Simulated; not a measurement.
## 1T-HgClI monolayer: gap against applied field, fitted and tested on a withheld row

System: 1T-HgClI monolayer, 1 I, 1 Hg and 1 Cl in the cell. Cell as run: a = 4.135, b = 4.135, c = 21.203 Å, angles 90.0, 90.0, 120.0°, 3 atoms. From the study “1T-HgClI monolayer in a perpendicular field”.

Method: plane-wave DFT, PBE-D3(BJ), built-in PAW; response to a field along the normal, atoms held. The program's warnings: xc potential rough in thin density. Semilocal functionals give gaps that are too small, and excitons are not included. The field series itself is without spin-orbit coupling.

The smaller of the gaps on the path and on the k-mesh, counted as 0 under 0.03 eV.

Computed values, one withheld:

| applied field (V/Å) | gap (eV) |
| --- | --- |
| -0.25 | ? |
| -0.03 | 1.5865 |
| 0 | 1.5898 |
| 0.03 | 1.5932 |
| 0.15 | 1.6060 |
| 0.25 | 1.6161 |

Q: Fit the rows given and predict the gap at applied field = -0.25 V/Å.

**Law.** A field shifts band edges to first order where they sit on different layers and to second order through mixing, so the gap is fitted as a parabola in the field. In symbols, E_g = c0 + c1 F + c2 F², with gap in eV.

**Fit.** Least squares on 5 rows gives c0 = 1.58985, c1 = 0.111633 and c2 = -0.026499.

| applied field (V/Å) | computed | fit | computed − fit |
| --- | --- | --- | --- |
| -0.03 | 1.5865 | 1.58648 | 0.00002 |
| 0 | 1.5898 | 1.58985 | -0.00005 |
| 0.03 | 1.5932 | 1.59318 | 0.00002 |
| 0.15 | 1.6060 | 1.60600 | 0.00000 |
| 0.25 | 1.6161 | 1.61610 | 0.00000 |

The linear term is 0.112 eV per V/Å and the quadratic one -0.0265 eV per (V/Å)².

**Prediction.** At applied field = -0.25 V/Å the law predicts 1.56029 eV. The computed value is 1.5605 eV, 0.00021 above the prediction (under 0.1 % of it). The row lies beyond the fitted rows, so this is an extrapolation. The miss is 7.9 times the rms residual of the fit, 0.00003.

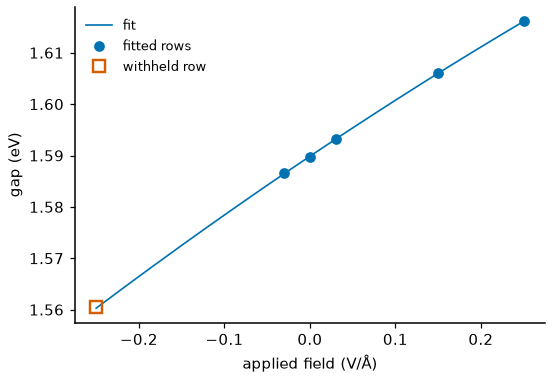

The rows, the fitted law and the withheld row.

Wall times in the study that this comes from, which may hold more runs than are used here (PBE-D3(BJ), HgICl, 3 atoms, k-mesh 18×18×1, cutoff 420 eV), all on 4 threads of Intel Xeon 6975P-C (Granite Rapids), shared host:

| run | runs | wall time |
| --- | --- | --- |
| SCF, bands and DOS | 2 | 9.6 to 10 s each |
| SCF and bands | 4 | 7.2 to 7.5 s each |

[Hosts, paths, dates, database ids (printed as entryN), source tags and the programs' standing remarks are cut or masked in the printed files.]

[Maps of the electrostatic potential energy from the program leave out the sawtooth potential of an applied field or a dipole correction, so their vacuum need not be flat; planar profiles and work functions include it.]
